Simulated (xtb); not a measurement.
# Run report: CH4FNOSi, geometry relaxation (part 1 of 3)

- system: CH4FNOSi, SMILES FC1N[SiH2]O1
- method: GFN2-xTB (xtb 6.7.1 later snapshot)

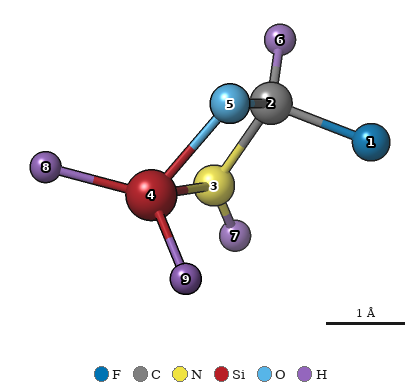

Fig. 1: The starting structure (ball-and-stick view, seen at a tilt; atoms are numbered from 1 in the order of the input).

## The input (start.xyz)
```
9
CH4FNOSi
F     -0.06899     1.91331     0.43909
C      0.06908     0.89221    -0.49090
N      0.92688    -0.03015     0.16400
Si    -0.51279    -1.11618     0.18503
O     -1.07534     0.17110    -0.52553
H      0.53508     1.38828    -1.28765
H      1.57496     0.11576     0.79202
H     -0.33963    -2.25074    -0.64017
H     -1.27244    -1.22843     1.45406
```

Launch command:
```bash
xtb start.xyz --ohess loose | tee out.txt
```

## Output
```
* xtb version 6.7.1
   ID    Z sym.   atoms
    1    9 F      1
    2    6 C      2
    3    7 N      3
    4   14 Si     4
    5    8 O      5
    6    1 H      6-9

           -------------------------------------------------
          |                Calculation Setup                |
           -------------------------------------------------

          program call               : xtb start.xyz --ohess loose
          coordinate file            : start.xyz
          omp threads                :                     1

           -------------------------------------------------
          |                 G F N 2 - x T B                 |
           -------------------------------------------------

      * Hamiltonian:
        H0-scaling (s, p, d)           1.850000    2.230000    2.230000
        zeta-weighting                 0.500000
      * Dispersion:
        s8                             2.700000
        a1                             0.520000
        a2                             5.000000
        s9                             5.000000
      * Repulsion:
        kExp                           1.500000    1.000000
        rExp                           1.000000
      * Coulomb:
        alpha                          2.000000
        third order                    shell-resolved
        anisotropic                    true
        a3                             3.000000
        a5                             4.000000
        cn-shift                       1.200000
        cn-exp                         4.000000
        max-rad                        5.000000

          ...................................................
          :                      SETUP                      :
          :.................................................:
          :  # basis functions                  30          :
          :  # atomic orbitals                  29          :
          :  # shells                           15          :
          :  # electrons                        30          :
          :  max. iterations                   250          :
          :  Hamiltonian                  GFN2-xTB          :
          :  restarted?                      false          :
          :  GBSA solvation                  false          :
          :  PC potential                    false          :
          :  electronic temp.          300.0000000     K    :
          :  accuracy                    1.0000000          :
          :  -> integral cutoff          0.2500000E+02      :
          :  -> integral neglect         0.1000000E-07      :
          :  -> SCF convergence          0.1000000E-05 Eh   :
          :  -> wf. convergence          0.1000000E-03 e    :
          :  Broyden damping             0.4000000          :
          :  net charge                          0          :
          :  unpaired electrons                  0          :
          ...................................................

 iter      E             dE          RMSdq      gap      omega  full diag
   1    -17.7328705 -0.177329E+02  0.840E+00    5.08       0.0  T
   2    -17.8016537 -0.687832E-01  0.463E+00    4.08       1.0  T
   3    -17.8011695  0.484171E-03  0.286E+00    4.94       1.0  T
   4    -17.8074799 -0.631045E-02  0.111E+00    4.35       1.0  T
   5    -17.8076826 -0.202634E-03  0.492E-01    4.49       1.0  T
   6    -17.8081404 -0.457797E-03  0.159E-01    4.36       1.0  T
   7    -17.8081727 -0.323683E-04  0.751E-02    4.40       1.0  T
   8    -17.8081814 -0.870410E-05  0.229E-02    4.40       1.5  T
   9    -17.8081827 -0.128081E-05  0.117E-02    4.39       2.9  T
  10    -17.8081831 -0.419382E-06  0.612E-03    4.39       5.4  T
  11    -17.8081833 -0.149221E-06  0.540E-04    4.39      61.7  T
  12    -17.8081833 -0.438746E-09  0.259E-04    4.39     128.6  T

   *** convergence criteria satisfied after 12 iterations ***

         #    Occupation            Energy/Eh            Energy/eV
      -------------------------------------------------------------
         1        2.0000           -0.8156328             -22.1945
       ...           ...                  ...                  ...
         9        2.0000           -0.4990891             -13.5809
        10        2.0000           -0.4914406             -13.3728
        11        2.0000           -0.4840048             -13.1704
        12        2.0000           -0.4702911             -12.7973
        13        2.0000           -0.4449119             -12.1067
        14        2.0000           -0.4440078             -12.0821
        15        2.0000           -0.3927271             -10.6866 (HOMO)
        16                         -0.2313714              -6.2959 (LUMO)
        17                         -0.1949029              -5.3036
        18                         -0.1172673              -3.1910
        19                         -0.0556763              -1.5150
        20                         -0.0390433              -1.0624
       ...                                ...                  ...
        29                          0.8430146              22.9396
      -------------------------------------------------------------
                  HL-Gap            0.1613557 Eh            4.3907 eV
             Fermi-level           -0.3120492 Eh           -8.4913 eV

 SCC (total)                   0 d,  0 h,  0 min,  0.005 sec
 SCC setup                      ...        0 min,  0.000 sec (  3.163%)
 Dispersion                     ...        0 min,  0.000 sec (  0.879%)
 classical contributions        ...        0 min,  0.000 sec (  0.192%)
 integral evaluation            ...        0 min,  0.001 sec ( 12.030%)
 iterations                     ...        0 min,  0.003 sec ( 58.950%)
 molecular gradient             ...        0 min,  0.001 sec ( 22.736%)
 printout                       ...        0 min,  0.000 sec (  1.741%)

         :::::::::::::::::::::::::::::::::::::::::::::::::::::
         ::                     SUMMARY                     ::
         :::::::::::::::::::::::::::::::::::::::::::::::::::::
         :: total energy             -17.658080688426 Eh    ::
         :: gradient norm              0.219457200759 Eh/a0 ::
         :: HOMO-LUMO gap              4.390712210440 eV    ::
         ::.................................................::
         :: SCC energy               -17.808181932252 Eh    ::
         :: -> isotropic ES            0.071950881192 Eh    ::
         :: -> anisotropic ES         -0.006158307045 Eh    ::
         :: -> anisotropic XC         -0.008140972690 Eh    ::
         :: -> dispersion             -0.004844246485 Eh    ::
         :: repulsion energy           0.150101243826 Eh    ::
         :: add. restraining           0.000000000000 Eh    ::
         :: total charge               0.000000000000 e     ::
         :::::::::::::::::::::::::::::::::::::::::::::::::::::

      -----------------------------------------------------------
     |                   =====================                   |
     |                        A N C O P T                        |
     |                   =====================                   |
     |               Approximate Normal Coordinate               |
     |                Rational Function Optimizer                |
      -----------------------------------------------------------

          ...................................................
          :                      SETUP                      :
          :.................................................:
          :   optimization level             loose          :
          :   max. optcycles                   200          :
          :   ANC micro-cycles                  20          :
          :   degrees of freedom                21          :
          :.................................................:
          :   RF solver                   davidson          :
          :   write xtbopt.log                true          :
          :   linear?                        false          :
          :   energy convergence         0.5000000E-04 Eh   :
          :   grad. convergence          0.4000000E-02 Eh/α :
          :   maximum RF displ.          1.0000000          :
          :   Hlow (freq-cutoff)         0.1000000E-01      :
          :   Hmax (freq-cutoff)         5.0000000          :
          :   S6 in model hess.         20.0000000          :
          ...................................................

generating ANC from exact Hessian ...
Using Lindh-Hessian (1995)
 Shifting diagonal of input Hessian by    0.0000000000000000
 Lowest  eigenvalues of input Hessian
    0.000000    0.000000    0.000000    0.000000    0.000000    0.000000
    0.019865    0.021605    0.036154    0.054291    0.081127    0.105249
    0.129756    0.173001    0.244195    0.256490    0.285952    0.396640
 Highest eigenvalues
    0.994348    1.304808    1.473214    1.845597    1.935087    1.992382

........................................................................
.............................. CYCLE    1 ..............................
........................................................................

 iter      E             dE          RMSdq      gap      omega  full diag
   1    -17.8081833 -0.178082E+02  0.487E-05    4.39       0.0  T
   2    -17.8081833 -0.278888E-11  0.349E-05    4.39     953.8  T
   3    -17.8081833 -0.650147E-12  0.217E-05    4.39    1535.6  T
     SCC iter.                  ...        0 min,  0.001 sec
     gradient                   ...        0 min,  0.002 sec
 * total energy  :   -17.6580807 Eh     change       -0.6638601E-10 Eh
   gradient norm :     0.2194579 Eh/α   predicted     0.0000000E+00 (-100.00%)
   displ. norm   :     0.2502465 α      lambda       -0.3794471E-01
   maximum displ.:     0.1185764 α      in ANC's #6, #9, #20, ...

........................................................................
.............................. CYCLE    2 ..............................
........................................................................

 iter      E             dE          RMSdq      gap      omega  full diag
   1    -17.8007941 -0.178008E+02  0.506E-01    4.53       0.0  T
   2    -17.8009979 -0.203823E-03  0.334E-01    4.62       1.0  T
   3    -17.8010093 -0.114241E-04  0.207E-01    4.60       1.0  T
   4    -17.8010052  0.417458E-05  0.672E-02    4.62       1.0  T
   5    -17.8010135 -0.835974E-05  0.338E-02    4.60       1.0  T
   6    -17.8010143 -0.821268E-06  0.739E-03    4.61       4.5  T
   7    -17.8010144 -0.964120E-07  0.384E-03    4.61       8.7  T
   8    -17.8010144 -0.903852E-08  0.623E-04    4.61      53.5  T
   9    -17.8010144 -0.273751E-09  0.167E-04    4.61     199.6  T
     SCC iter.                  ...        0 min,  0.002 sec
     gradient                   ...        0 min,  0.001 sec
 * total energy  :   -17.6824454 Eh     change       -0.2436474E-01 Eh
   gradient norm :     0.0816533 Eh/α   predicted    -0.2016048E-01 ( -17.26%)
   displ. norm   :     0.1479661 α      lambda       -0.8984869E-02
   maximum displ.:     0.0630496 α      in ANC's #9, #4, #13, ...

........................................................................
.............................. CYCLE    3 ..............................
........................................................................

 iter      E             dE          RMSdq      gap      omega  full diag
   1    -17.7982011 -0.177982E+02  0.366E-01    4.68       0.0  T
   2    -17.7983558 -0.154654E-03  0.266E-01    4.76       1.0  T
   3    -17.7983619 -0.615565E-05  0.179E-01    4.74       1.0  T
   4    -17.7983595  0.242956E-05  0.518E-02    4.76       1.0  T
   5    -17.7983638 -0.425532E-05  0.249E-02    4.74       1.3  T
   6    -17.7983640 -0.198015E-06  0.756E-03    4.75       4.4  T
   7    -17.7983640 -0.737787E-07  0.288E-03    4.74      11.6  T
   8    -17.7983640 -0.670671E-08  0.785E-04    4.74      42.5  T
   9    -17.7983640 -0.242967E-09  0.195E-04    4.74     171.3  T
     SCC iter.                  ...        0 min,  0.002 sec
     gradient                   ...        0 min,  0.001 sec
 * total energy  :   -17.6880090 Eh     change       -0.5563551E-02 Eh
   gradient norm :     0.0289282 Eh/α   predicted    -0.4590791E-02 ( -17.48%)
   displ. norm   :     0.0685817 α      lambda       -0.1288930E-02
   maximum displ.:     0.0308258 α      in ANC's #6, #9, #13, ...

........................................................................
.............................. CYCLE    4 ..............................
........................................................................

 iter      E             dE          RMSdq      gap      omega  full diag
   1    -17.7978562 -0.177979E+02  0.189E-01    4.74       0.0  T
   2    -17.7978841 -0.278605E-04  0.121E-01    4.77       1.0  T
   3    -17.7978851 -0.101995E-05  0.663E-02    4.77       1.0  T
   4    -17.7978849  0.226766E-06  0.142E-02    4.77       2.3  T
   5    -17.7978853 -0.469489E-06  0.657E-03    4.77       5.1  T
   6    -17.7978853 -0.246063E-07  0.238E-03    4.77      14.0  T
   7    -17.7978854 -0.696783E-08  0.695E-04    4.77      48.0  T
   8    -17.7978854 -0.648022E-09  0.330E-04    4.77     101.1  T
     SCC iter.                  ...        0 min,  0.002 sec
     gradient                   ...        0 min,  0.001 sec
 * total energy  :   -17.6888264 Eh     change       -0.8174399E-03 Eh
   gradient norm :     0.0149035 Eh/α   predicted    -0.6474945E-03 ( -20.79%)
   displ. norm   :     0.0479924 α      lambda       -0.3325303E-03
   maximum displ.:     0.0283513 α      in ANC's #6, #1, #3, ...

........................................................................
.............................. CYCLE    5 ..............................
........................................................................
```

Time and hardware: the xtb run behind this (9 atoms in its input) took 0.27 s on one thread of Arm Neoverse V1. The host was shared with other jobs, which can slow a run.
